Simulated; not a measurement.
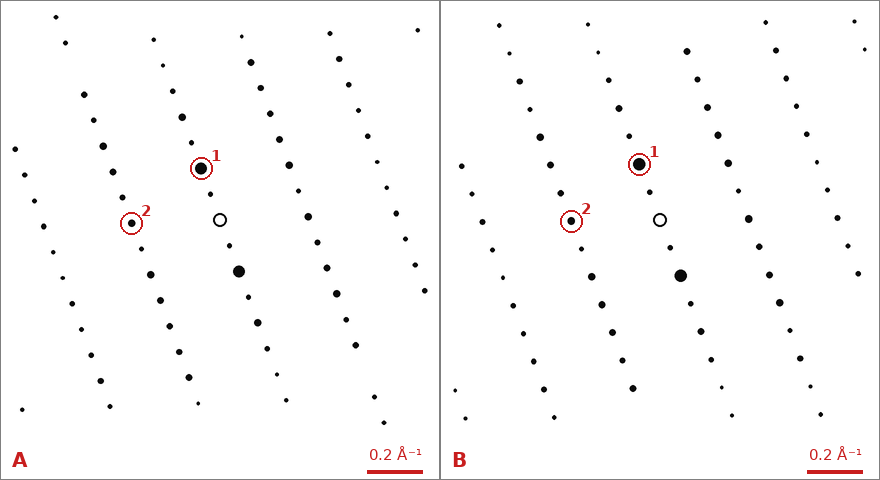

Kinematic electron diffraction patterns (300 kV, B = 0.5 Å², same scale) along [110] of the run's own cell, for the start and the end of one relaxation of Si3F2 with the program, DFT PBE, scalar-relativistic, plane waves, PAW. k mesh 12×12×4. The start is a generated model structure, and the relaxation ends in the nearest stationary point of its symmetry, not necessarily the ground state. Spot 1 is 0 0 -2 and spot 2 is -1 1 -1 in both.

Start structure:

```yaml
crystal:
  lattice:
    - [3.74488, 0.00000, 0.00000]
    - [-1.87244, 3.24316, 0.00000]
    - [0.00000, 0.00000, 9.12421]
  atoms:
    - { symbol: Si, position: [0.00000, 0.00000, 0.00000] }
    - { symbol: Si, position: [0.33333, 0.66667, 0.53179] }
    - { symbol: Si, position: [0.66667, 0.33333, 0.46821] }
    - { symbol: F, position: [0.33333, 0.66667, 0.08487] }
    - { symbol: F, position: [0.66667, 0.33333, 0.91513] }
```

Q: Which pattern belongs to the start structure, and which to the relaxed one?

A: B is the start: its cell gives d(1) = 4.562 Å, d(2) = 3.056 Å and an angle of 70.4°. A is the relaxed structure, with d(1) = 4.948 Å (+8.5 %), d(2) = 3.078 Å (+0.7 %) and 71.9°.

Q: Summarise the relaxation behind the change.

A: The volume changed by +8.2 % to 23.98 Å³ an atom; with the mean shift removed, the atoms moved by up to 0.06 Å relative to the cell; the space group stayed P-3m1 (No. 164); the free energy fell by 1.6 meV an atom. Relaxed cell: a = 3.740 Å, b = 3.740 Å, c = 9.896 Å, α = 90.00°, β = 90.00°, γ = 120.00°.

Cost: the PBE cell relaxation behind this (5 atoms in its input) needed 73 s (wall time) on one thread of Intel Xeon 6975P-C (Granite Rapids), with a peak memory of 0.5 GiB. Command: `dft run input.yaml --threads 1 --pin off --max-ram 2560MiB --backend cpu --events-out ev --progress --plain --runs-dir out`. The host was shared with other jobs. The program was a development build.
